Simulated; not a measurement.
# Li2O (111) on ZrC(111): work function and capacitance, part 3 of 4

Aim: how a film of Li2O (111) changes the work function of ZrC(111), and how thick it looks to a field.

Plane-wave DFT, PBEsol, built-in PAW (the session's first sound run).

So far, work function, upper face (eV): step 2 (the bare metal) 4.50; step 3 (10 atoms, units 1) 2.94.

## (6) Film on the metal, relaxed, 13 atoms, units 2

System of this step: 2 units of Li2O (111) on ZrC(111). The cell holds 13 atoms: 4 Zr, 3 C, 4 Li and 2 O. Its edges and angles: a = 3.267 Å, b = 3.267 Å, c = 32.799 Å, α = 90.0°, β = 90.0°, γ = 120.0°. Regions: metal, 7 atoms (4 Zr and 3 C); film, 6 atoms (4 Li and 2 O). Vacuum lies along c.

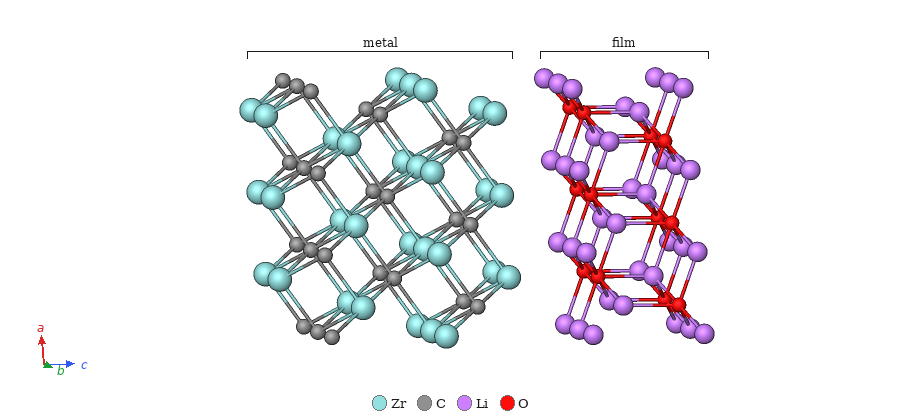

The cell of this step (zirconium light teal, carbon grey, lithium purple, oxygen red). Bonds to atoms that aren't drawn are left out. 3×2×1 cells are drawn. Some periodic images of atoms are drawn too.

The next thickness, treated alike, to see whether the work function has settled and what the added layers screen.

input.yaml reads:

```yaml
crystal:
  lattice:
    - [3.26683333, 0.0, 0.0]
    - [-1.63341666, 2.82916065, 0.0]
    - [0.0, 0.0, 32.7994529757]
  atoms:
    - { symbol: Zr, position: [0.66666667, 0.33333333, 0.2743948201] }
    - { symbol: C, position: [0.0, 0.0, 0.3163325908] }
    - { symbol: Zr, position: [0.33333333, 0.66666667, 0.3582703614] }
    - { symbol: C, position: [0.66666667, 0.33333333, 0.400208132] }
    - { symbol: Zr, position: [0.0, 0.0, 0.4421459026] }
    - { symbol: C, position: [0.33333333, 0.66666667, 0.4840836732] }
    - { symbol: Zr, position: [0.66666667, 0.33333333, 0.5260214438] }
    - { symbol: Li, position: [3.3e-09, 0.9999999967, 0.6036202989] }
    - { symbol: O, position: [0.6666666633, 0.3333333367, 0.6239511124] }
    - { symbol: Li, position: [0.3333333333, 0.6666666667, 0.6442819259] }
    - { symbol: Li, position: [0.6666666633, 0.3333333367, 0.6849435529] }
    - { symbol: O, position: [0.3333333333, 0.6666666667, 0.7052743664] }
    - { symbol: Li, position: [3.3e-09, 0.9999999967, 0.7256051799] }
kpoints:
  mp_grid: { grid: [12, 12, 1] }
hamiltonian:
  xc: pbesol
scf:
  occupations: { method: fermi_dirac, width: 0.1 }
  convergence: { dr2_threshold: 1.0e-09 }
efield:
  axis: 3
  dipole_correction: true
  ramp_position: 0.97
  ramp_width: 0.06
relax:
  f_tol: 0.01
  max_steps: 90
  constraints: [{ sites: [0, 1, 2] }]
output:
  dos: { projected: true, e_range: [-8, 6] }
  bader: true
  write_potential: true
  write_density: true
  volumetric_format: npy
  elf: true
```

Launch:

```sh
$ dft run input.yaml --threads 4 --pin off --max-ram 6144MiB --backend cpu --events-out ev --progress --plain --runs-dir out
```

Numbers of over 12 decimals in the logs are rounded to 6 here.

What it wrote:

```text
[...]
Crystal: 13 atoms, lattice volume = 303.146 Å³
Basis set: ecut = 420 eV, 6049 PW (Γ), exchange–correlation on 48×48×450 points (8 copies of the dense FFT grid, shifted against one another)
Bands: 55, of which v1, the nominal top of the filled ones, is band 42 counted from 1 (41 counted from 0)
Symmetry: 6 space group operations
[...]
k-points: 19 of 144 (time reversal used)
[...]
SCF iter   1: F=—  HF=-19197.470957 eV  |F-HF|=—  |Δ(HF+E_count)|=         —  Δρ=7.86e-3  dr2=1.27e0  ethr=1.77e-3  p=0.124 e·Å  D=7.39e-2 V/Å  ΔV_dip=-2.42 eV  dr2_dipole=2.07e-1  V_vac-E_F(+/−)=2.27/4.69 eV  ⟨swp⟩=9.3  Hψ=4822  notcnv=0  defer=11
[...]
SCF iter  14: F=-19197.395426 eV  HF=-19197.395426 eV  |F-HF|=1.12e-9  |Δ(HF+E_count)|=   3.42e-9  Δρ=4.75e-7  dr2=9.33e-10  ethr=1.19e-12  p=0.136 e·Å  D=8.09e-2 V/Å  ΔV_dip=-2.65 eV  dr2_dipole=4.51e-11  V_vac-E_F(+/−)=1.74/4.40 eV  ⟨swp⟩=11.9  Hψ=6421  notcnv=0
SCF 1 converged in 14 iterations: F = -19197.395426 eV  dr2 = 9.33e-10
[...]
relax step   1: F+E_penalty+E_count = -19197.39542595 eV  Δ(F+E_penalty+E_count) = +0.000e0 eV  max|allowed force component| = 1.500e0 eV/Å  Δτ_max = 0.0000 Å  (14 SCF iters, accepted)
[...]
SCF iter  14: F=-19197.582834 eV  HF=-19197.582834 eV  |F-HF|=2.58e-9  |Δ(HF+E_count)|=   4.93e-9  Δρ=3.01e-7  dr2=3.35e-10  ethr=1.19e-12  p=0.116 e·Å  D=6.93e-2 V/Å  ΔV_dip=-2.27 eV  dr2_dipole=2.04e-11  V_vac-E_F(+/−)=2.13/4.40 eV  ⟨swp⟩=13.1  Hψ=6183  notcnv=0
SCF 2 converged in 14 iterations: F = -19197.582834 eV  dr2 = 3.35e-10
relax step   2: F+E_penalty+E_count = -19197.58283442 eV  Δ(F+E_penalty+E_count) = -1.874e-1 eV  max|allowed force component| = 9.758e-1 eV/Å  Δτ_max = 0.1908 Å  (14 SCF iters, accepted)
SCF iter   1: F=—  HF=-19197.806077 eV  |F-HF|=—  |Δ(HF+E_count)|=         —  Δρ=9.64e-3  dr2=2.62e0  ethr=3.10e-3  p=0.116 e·Å  D=6.93e-2 V/Å  ΔV_dip=-2.27 eV  dr2_dipole=6.27e-1  V_vac-E_F(+/−)=2.20/4.47 eV  ⟨swp⟩=4.3  Hψ=2862  notcnv=0  defer=11
[...]
SCF iter  15: F=-19197.636849 eV  HF=-19197.636849 eV  |F-HF|=4.47e-10  |Δ(HF+E_count)|=   2.32e-9  Δρ=3.15e-7  dr2=2.79e-10  ethr=1.19e-12  p=0.129 e·Å  D=7.68e-2 V/Å  ΔV_dip=-2.52 eV  dr2_dipole=1.73e-15  V_vac-E_F(+/−)=1.88/4.40 eV  ⟨swp⟩=8.1  Hψ=5488  notcnv=0
SCF 3 converged in 15 iterations: F = -19197.636849 eV  dr2 = 2.79e-10
relax step   3: F+E_penalty+E_count = -19197.63684873 eV  Δ(F+E_penalty+E_count) = -5.401e-2 eV  max|allowed force component| = 4.748e-1 eV/Å  Δτ_max = 0.1945 Å  (15 SCF iters, accepted)
[...]
relax step   4: F+E_penalty+E_count = -19197.68965216 eV  Δ(F+E_penalty+E_count) = -5.280e-2 eV  max|allowed force component| = 2.090e-1 eV/Å  Δτ_max = 0.1924 Å  (18 SCF iters, accepted)
[...]
relax step   5: F+E_penalty+E_count = -19197.73625282 eV  Δ(F+E_penalty+E_count) = -4.660e-2 eV  max|allowed force component| = 2.010e-1 eV/Å  Δτ_max = 0.1985 Å  (22 SCF iters, accepted)
[...]
relax step   6: F+E_penalty+E_count = -19197.77099481 eV  Δ(F+E_penalty+E_count) = -3.474e-2 eV  max|allowed force component| = 1.549e-1 eV/Å  Δτ_max = 0.1945 Å  (25 SCF iters, accepted)
[...]
relax step   7: F+E_penalty+E_count = -19197.78101825 eV  Δ(F+E_penalty+E_count) = -1.002e-2 eV  max|allowed force component| = 1.210e-1 eV/Å  Δτ_max = 0.1942 Å  (25 SCF iters, accepted)
[...]
relax step   8: F+E_penalty+E_count = -19197.78301238 eV  Δ(F+E_penalty+E_count) = -1.994e-3 eV  max|allowed force component| = 8.548e-2 eV/Å  Δτ_max = 0.0465 Å  (13 SCF iters, accepted)
[...]
relax step   9: F+E_penalty+E_count = -19197.78360556 eV  Δ(F+E_penalty+E_count) = -5.932e-4 eV  max|allowed force component| = 3.949e-2 eV/Å  Δτ_max = 0.0100 Å  (11 SCF iters, accepted)
SCF iter   1: F=—  HF=-19197.784159 eV  |F-HF|=—  |Δ(HF+E_count)|=         —  Δρ=2.45e-4  dr2=2.15e-3  ethr=1.79e-4  p=0.119 e·Å  D=7.10e-2 V/Å  ΔV_dip=-2.33 eV  dr2_dipole=2.01e-3  V_vac-E_F(+/−)=2.06/4.39 eV  ⟨swp⟩=1.6  Hψ=1385  notcnv=0  defer=5
[...]
SCF iter  11: F=-19197.783850 eV  HF=-19197.783850 eV  |F-HF|=1.67e-10  |Δ(HF+E_count)|=  1.71e-10  Δρ=1.11e-7  dr2=2.30e-10  ethr=1.19e-12  p=0.119 e·Å  D=7.10e-2 V/Å  ΔV_dip=-2.33 eV  dr2_dipole=5.63e-11  V_vac-E_F(+/−)=2.06/4.39 eV  ⟨swp⟩=9.9  Hψ=5677  notcnv=0
SCF 10 converged in 11 iterations: F = -19197.783850 eV  dr2 = 2.30e-10
relax step  10: F+E_penalty+E_count = -19197.78385026 eV  Δ(F+E_penalty+E_count) = -2.447e-4 eV  max|allowed force component| = 2.667e-3 eV/Å  Δτ_max = 0.0047 Å  (11 SCF iters, accepted)
[...]
SCF converged after 11 iterations
Free energy (F): -19197.783850 eV
[...]
Internal energy: -19197.591749 eV  (E = F + TS)
E sigma→0 (E₀):  -19197.687800 eV
Entropy (-TS):   -0.192101 eV (-14.777 meV/atom)
Fermi energy:    4.465036 eV
Dipole field:    D = 0.070981 V/Å  (p = 0.118914 e·Å, saw-weighted, corrected)
Work function:   Φ+ = 2.0585 eV   Φ− = 4.3868 eV
[...]
--- Forces (eV/Å), atoms counted from 1 ---
  atom   1  Zr     0.00000000     0.00000000     2.19234466
  atom   2  C     -0.00000000    -0.00000000    -1.69785185
  atom   3  Zr    -0.00000000    -0.00000000    -0.49300366
  atom   4  C      0.00000000    -0.00000000     0.00072023
  atom   5  Zr     0.00000000     0.00000000    -0.00120688
  atom   6  C      0.00000000    -0.00000000     0.00147154
  atom   7  Zr     0.00000000     0.00000000    -0.00184707
  atom   8  Li    -0.00000000     0.00000000    -0.00092024
  atom   9  O      0.00000000    -0.00000000    -0.00075612
  atom  10  Li     0.00000000    -0.00000000    -0.00060643
  atom  11  Li     0.00000000     0.00000000     0.00266701
  atom  12  O     -0.00000000     0.00000000    -0.00068521
  atom  13  Li    -0.00000000    -0.00000000    -0.00034132
  max |Σ_I F_I| component: 1.54e-5 eV/Å
--- Band table (eV; the first three rows and the last of 19) ---
  k-point 0: bands = [... 38 lower, 3.4533, 3.4533, 3.9341, 4.3415, 4.7538, 5.4367, 5.4367, 5.6712, ... 9 higher]
  k-point 1: bands = [... 38 lower, 3.0229, 3.3949, 3.9640, 4.4631, 4.7776, 5.0603, 5.5377, 5.5794, ... 9 higher]
  k-point 2: bands = [... 38 lower, 2.5100, 3.2537, 3.8736, 4.3341, 4.6939, 4.8325, 5.2503, 5.8766, ... 9 higher]
  k-point 18: bands = [... 38 lower, 1.8774, 2.0651, 4.1121, 4.4467, 4.7261, 4.8882, 6.9604, 7.2886, ... 9 higher]
--- Relaxed structure (10 steps of the walk, 10 accepted, 0 SCFs on fresh bases) ---
  F+E_penalty+E_count = -19197.78385026 eV   max|allowed force component| = 2.667e-3 eV/Å
  atoms:
    - { symbol: Zr, position: [0.666667, 0.333333, 0.274395] }
    - { symbol: C, position: [-2.99876764349829e-17, 1.7080354292608513e-17, 0.316333] }
    - { symbol: Zr, position: [0.333333, 0.666667, 0.3582703614] }
    - { symbol: C, position: [0.666667, 0.333333, 0.399639] }
    - { symbol: Zr, position: [-3.30098579131024e-17, 1.5569263553548767e-17, 0.438624] }
    - { symbol: C, position: [0.333333, 0.666667, 0.484193] }
    - { symbol: Zr, position: [0.666667, 0.333333, 0.519386] }
    - { symbol: Li, position: [-1.1102230246251565e-16, 1.0, 0.582974] }
    - { symbol: O, position: [0.666667, 0.333333, 0.596538] }
    - { symbol: Li, position: [0.333333, 0.666667, 0.617404] }
    - { symbol: Li, position: [0.666667, 0.333333, 0.658350] }
    - { symbol: O, position: [0.333333, 0.666667, 0.676892] }
    - { symbol: Li, position: [-1.1102230246251565e-16, 1.0, 0.698088] }
--- Bader charges: 13 sites ---
  site symbol  charge [e]  shift [e]
     0     Zr      1.0112     0.0007
     1      C     -1.9109     0.0014
     2     Zr      1.8132     0.0013
     3      C     -1.8993     0.0013
     4     Zr      1.7910     0.0012
     5      C     -1.8995     0.0011
     6     Zr      1.1579     0.0006
     7     Li      0.8165     0.0009
     8      O     -1.6771     0.0018
     9     Li      0.8474     0.0010
    10     Li      0.8494     0.0010
    11      O     -1.7660     0.0019
    12     Li      0.8661     0.0008
  estimated error of the sums over rays = 7.0e-4 e
```

It took 2.6 min on 4 threads of Arm Neoverse V1, shared host; peak memory 0.95 GiB; 10 min of CPU time.

Relaxation path:

```
step  energy less that of the first step (eV)  largest force component (eV/Å)
   1                                   0.0000                          1.5002
   2                                  -0.1874                          0.9758
   3                                  -0.2414                          0.4748
   4                                  -0.2942                          0.2090
   5                                  -0.3408                          0.2010
   6                                  -0.3756                          0.1549
   7                                  -0.3856                          0.1210
   8                                  -0.3876                          0.0855
   9                                  -0.3882                          0.0395
  10                                  -0.3884                          0.0027
```

Forces are held to the 6 operations that the run works with; a distortion that breaks them can't arise in this run.

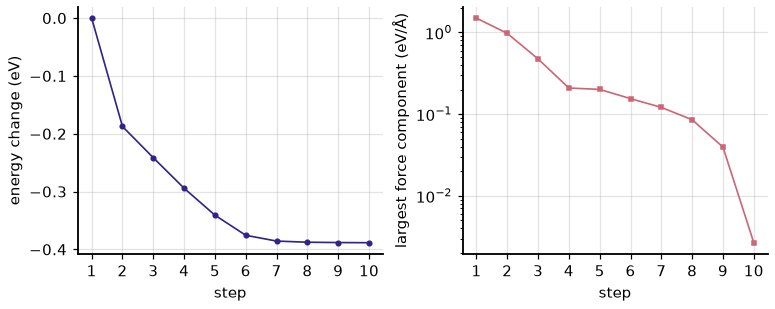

Energy and largest force along the relaxation.

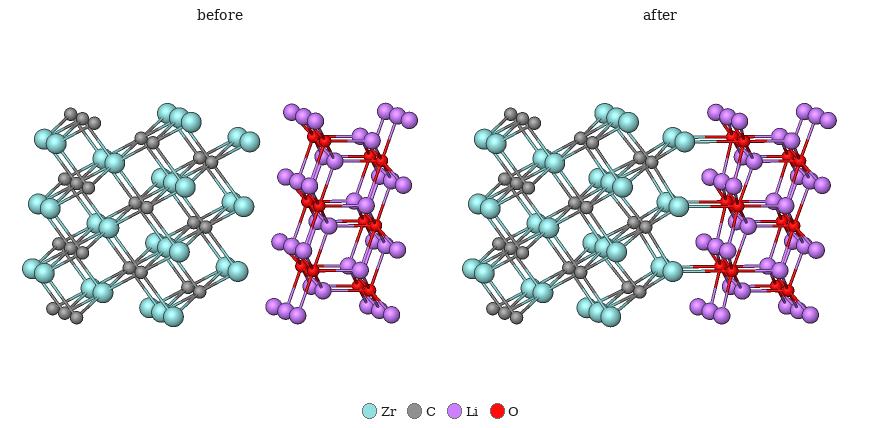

Before and after, at one scale. Bonds to atoms that aren't drawn are left out.

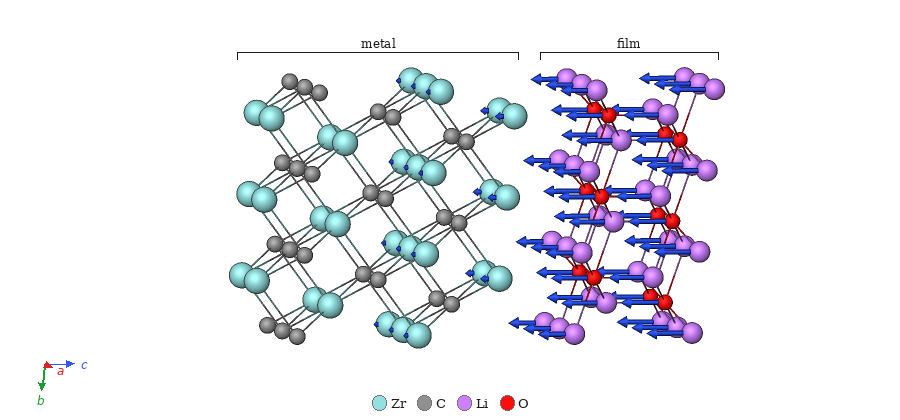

Displacements in the relaxation, exaggerated; the longest in the cell stands for 0.93 Å. Bonds to atoms that aren't drawn are left out. 2×3×1 cells are drawn. Some periodic images of atoms are drawn too.

The atoms that moved most (Å):

```
atom     dx     dy      dz  length
 O12  0.000  0.000  -0.931   0.931
Li13  0.000  0.000  -0.903   0.903
  O9  0.000  0.000  -0.899   0.899
Li10  0.000  0.000  -0.882   0.882
Li11  0.000  0.000  -0.872   0.872
 Li8  0.000  0.000  -0.677   0.677
 Zr7  0.000  0.000  -0.218   0.218
 Zr5  0.000  0.000  -0.116   0.116
```

The relaxed structure:

```cif
data_structure
_symmetry_space_group_name_H-M 'P 1'
_symmetry_Int_Tables_number 1
_cell_length_a 3.2668
_cell_length_b 3.2668
_cell_length_c 32.7995
_cell_angle_alpha 90.000
_cell_angle_beta 90.000
_cell_angle_gamma 120.000
_cell_volume 303.15
loop_
_atom_site_label
_atom_site_type_symbol
_atom_site_fract_x
_atom_site_fract_y
_atom_site_fract_z
_atom_site_occupancy
Zr1 Zr 0.66667 0.33333 0.27439 1
C2 C 0.00000 0.00000 0.31633 1
Zr3 Zr 0.33333 0.66667 0.35827 1
C4 C 0.66667 0.33333 0.39964 1
Zr5 Zr 0.00000 0.00000 0.43862 1
C6 C 0.33333 0.66667 0.48419 1
Zr7 Zr 0.66667 0.33333 0.51939 1
Li8 Li 0.00000 0.00000 0.58297 1
O9 O 0.66667 0.33333 0.59654 1
Li10 Li 0.33333 0.66667 0.61740 1
Li11 Li 0.66667 0.33333 0.65835 1
O12 O 0.33333 0.66667 0.67689 1
Li13 Li 0.00000 0.00000 0.69809 1
```

This step gave:

```yaml
energy_at_zero_smearing: -19197.6878 eV
work_function_upper_face: 2.059 eV
work_function_lower_face: 4.387 eV
dipole_along_the_normal: 0.1189 e·Å
step_between_the_vacuum_levels: -2.328 eV
```

The density of states has structure finer than the step of the table below, so its rows give means over 0.5 eV, whole bins alone (the curve runs from -8 to 2 eV). Peaks (eV: height): -4.04: 19.2, -3.89: 22.5, -3.02: 13.4, -2.67: 17.9, -2.56: 13.7, -2.46: 14.1, 0.39: 17.8.

Density of states against energy, zero at the Fermi level; means over each step:

```
energy (eV)  density of states (states/eV a cell)
       -6.5                                     0
       -6.0                                  2.33
       -5.5                                  3.91
       -5.0                                  7.54
       -4.5                                  6.42
       -4.0                                  11.1
       -3.5                                  3.58
       -3.0                                  8.05
       -2.5                                  11.3
       -2.0                                  4.45
       -1.5                                  1.26
       -1.0                                  2.05
       -0.5                                  2.57
        0.0                                  6.65
        0.5                                  4.91
        1.0                                  1.53
        1.5                                  2.75
```

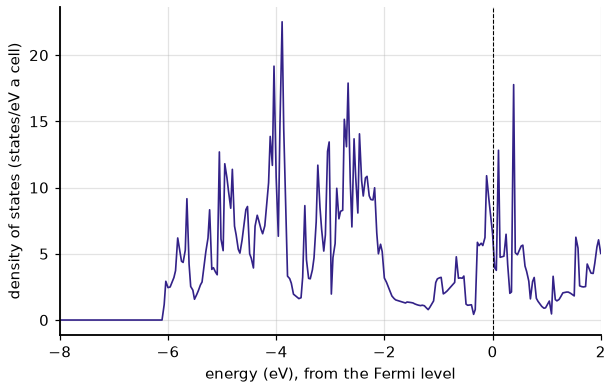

Density of states against energy.

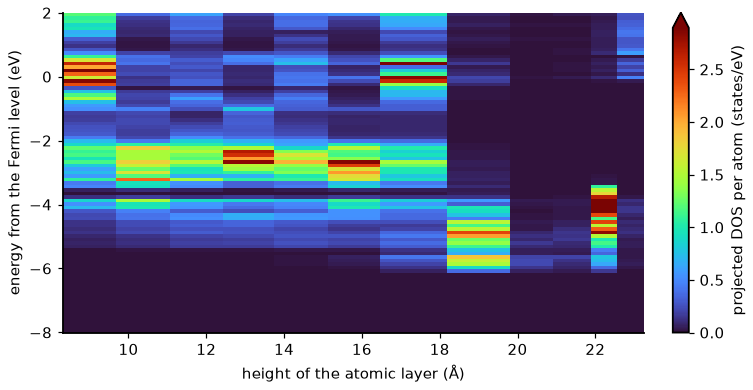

Projected DOS per atom over height of the atomic layer and energy from the Fermi level. Layers: Zr C Zr C Zr C Zr LiO Li Li O Li from below.

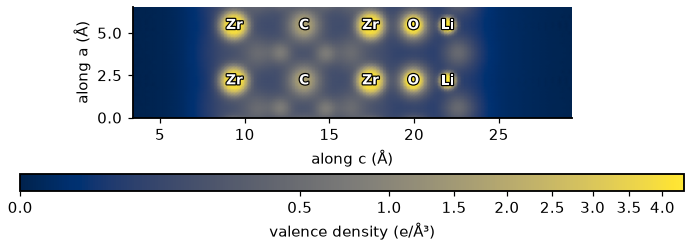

Valence density in the ca plane at fractional y = 0.333, with atoms of Zr and C and O and Li within 0.2 Å of it. It is the smooth field of the valence electrons, not physical close to the nuclei. The colour scale is stretched toward low values. The far vacuum is left out of the map.

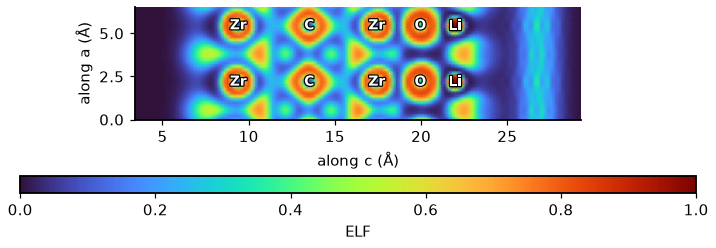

ELF in the ca plane at fractional y = 0.333, with atoms of Zr and C and O and Li within 0.2 Å of it. It is the smooth field of the valence electrons, not physical close to the nuclei. The far vacuum is left out of the map.

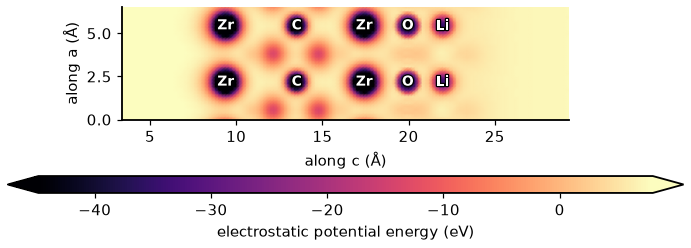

Electrostatic potential energy in the ca plane at fractional y = 0.333, with atoms of Zr and C and O and Li within 0.2 Å of it. With pseudopotentials it is smooth inside the atoms' cores, unlike the true potential. The far vacuum is left out of the map.

The relaxation took 10 steps and lowered the energy by 0.39 eV; the largest force on the free atoms ends at 0.0027 eV/Å.

The work function is now 2.06 eV, -2.44 eV from the bare metal.

## (7) Single point, 13 atoms, units 2, field 0.1 V/Å

input.yaml reads:

```yaml
crystal:
  lattice:
    - [3.2668333279, -2.9e-09, 0.0]
    - [-1.6334166614, 2.8291606533, 0.0]
    - [0.0, 0.0, 32.7994529757]
  atoms:
    - { symbol: Zr, position: [0.6666666667, 0.3333333333, 0.2743948201] }
    - { symbol: C, position: [0.0, 0.0, 0.3163325908] }
    - { symbol: Zr, position: [0.3333333333, 0.6666666667, 0.3582703614] }
    - { symbol: C, position: [0.6666666667, 0.3333333333, 0.3996389908] }
    - { symbol: Zr, position: [0.0, 0.0, 0.4386238764] }
    - { symbol: C, position: [0.3333333333, 0.6666666667, 0.4841932271] }
    - { symbol: Zr, position: [0.6666666667, 0.3333333333, 0.5193856823] }
    - { symbol: Li, position: [0.0, 1.0, 0.5829741177] }
    - { symbol: O, position: [0.6666666667, 0.3333333333, 0.5965375228] }
    - { symbol: Li, position: [0.3333333333, 0.6666666667, 0.6174035156] }
    - { symbol: Li, position: [0.6666666667, 0.3333333333, 0.6583501008] }
    - { symbol: O, position: [0.3333333333, 0.6666666667, 0.6768918001] }
    - { symbol: Li, position: [0.0, 1.0, 0.6980881019] }
kpoints:
  mp_grid: { grid: [12, 12, 1] }
hamiltonian:
  xc: pbesol
scf:
  occupations: { method: fermi_dirac, width: 0.1 }
  convergence: { dr2_threshold: 1.0e-10 }
efield:
  axis: 3
  dipole_correction: true
  ramp_position: 0.97
  ramp_width: 0.06
  amplitude: 0.1
output:
  write_potential: true
  write_density: true
  volumetric_format: npy
```

What it wrote:

```text
[...]
Crystal: 13 atoms, lattice volume = 303.146 Å³
Basis set: ecut = 420 eV, 6049 PW (Γ)
Bands: 55, of which v1, the nominal top of the filled ones, is band 42 counted from 1 (41 counted from 0)
Symmetry: 6 space group operations
[...]
k-points: 19 of 144 (time reversal used)
[...]
k-point 0: bands = [... 38 lower, 3.4715, 3.4715, 3.9348, 4.3820, 4.7692, 5.4547, 5.4547, 5.6925, ... 9 higher]
  k-point 1: bands = [... 38 lower, 3.0404, 3.4130, 3.9676, 4.5032, 4.7923, 5.0782, 5.5552, 5.5975, ... 9 higher]
  k-point 2: bands = [... 38 lower, 2.5280, 3.2717, 3.8838, 4.3491, 4.7112, 4.8716, 5.2649, 5.8903, ... 9 higher]
  k-point 18: bands = [... 38 lower, 1.8956, 2.0827, 4.1302, 4.4649, 4.7442, 4.9054, 6.9783, 7.3036, ... 9 higher]
[key lines of the parts left out:]
SCF converged after 28 iterations
Free energy (F): -19197.801013 eV
Fermi energy:    4.482821 eV
Dipole field:    D = 0.132304 V/Å  (p = 0.221647 e·Å, saw-weighted, corrected)
```

Wall time 35 s (4 threads); peak memory 0.91 GiB.

The dipole is 0.222 e·Å.

(Part 3 of 4 ends here.)

[Logs are printed without paths, hosts, clocks, repeated set-up lines and the standing remarks that a program may print on its own settings, such as how far it seeks lower states.]

[Hosts, paths, dates, database ids (printed as entryN), source tags and the programs' standing remarks are cut or masked in the printed files.]

[Maps of the electrostatic potential energy from the program leave out the sawtooth potential of an applied field or a dipole correction, so their vacuum need not be flat; planar profiles and work functions include it.]
